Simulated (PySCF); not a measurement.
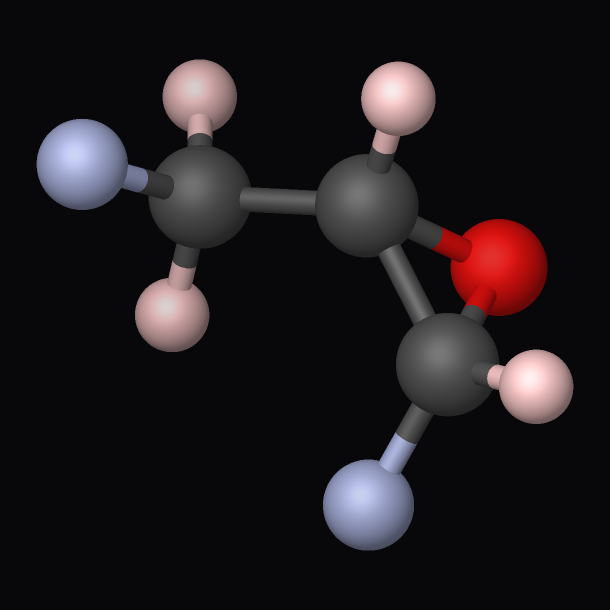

(Drawn from a calculation with PySCF.)

A ball-and-stick model of a molecule. Colours: fluorine light blue, carbon dark grey, oxygen red, hydrogen pink.

Identify the structure.

Formula C3H4F2O. As SMILES it reads `FC[C@@H]1O[C@@H]1F`. Independent rings (smallest set): 1 of 3 members. Among its groups: ether, C–F bond. This geometry has C1 symmetry. Coordination, clear cases only: 1 C tetrahedral.

Run time: the PBE0-D3(BJ)/def2-SVP geometry optimisation behind this (10 atoms in its input) needed 29 s of wall time on one thread of Arm Neoverse V1, with a peak memory of 0.43 GiB. The host was shared with other jobs.
